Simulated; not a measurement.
## AlH3S (SMILES [AlH2][SH]): the energy, rung by rung

The species is AlH3S (5 atoms), meant as a singlet with charge 0. As SMILES, `[AlH2][SH]`. Geometry: relaxed at PBE0-D4/def2-TZVP.

```xyz
5

Al   -0.6161   -0.0642   -0.1817
S     1.1291   -0.3431    1.0966
H    -1.9817   -0.6501    0.3511
H    -0.4411    0.6960   -1.5564
H     1.9597    0.2878    0.2490
```

Each level gives the energy change with the Al1–H3 bond stretched from 1.579 to 3.947 Å (eV). The values are calculated.

```tsv
level	kind	program	value (eV)	less FCI/STO-3G	CPU time (all runs)
HF/STO-3G (restricted)	Hartree–Fock	unnamed code	9.96	+4.88	0.25 s
SVWN5/STO-3G (restricted)	LDA	unnamed code	6.98	+1.90	1.6 s
BLYP/STO-3G (restricted)	GGA	unnamed code	6.60	+1.52	2.5 s
PBE/STO-3G (restricted)	GGA	unnamed code	6.75	+1.67	2.5 s
r2SCAN/STO-3G (restricted)	meta-GGA	unnamed code	7.17	+2.09	6 s
PBE0/STO-3G (restricted)	global hybrid	unnamed code	7.65	+2.57	2.5 s
MP2/STO-3G (restricted)	perturbation theory	unnamed code	6.44	+1.36	0.31 s
BCCD(T)/STO-3G (restricted)	coupled cluster or CI	unnamed code	5.02	-0.06	0.43 s
FCI/STO-3G	exact in the basis	unnamed code	5.08	0.00	2.4 s
```

FCI/STO-3G is exact within its basis and frozen core, so for wave-function methods in that basis the difference is their error; functionals converge differently with the basis, so for them it is only a difference. Spin-restricted single references rise too steeply as a bond breaks, Hartree–Fock most of all. Perturbation and coupled-cluster corrections on them can overshoot downwards. The first shape isn't each level's own minimum. The values span 5.02 to 9.96 eV. All rows use very small basis sets, so even the best lies far from the true value. CPU times are rough (shared hosts): they show what a rung costs within a factor of a few.

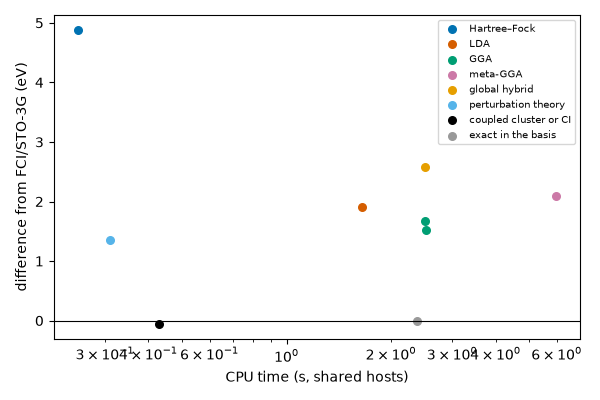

Difference from FCI/STO-3G against processor time, one point a level.
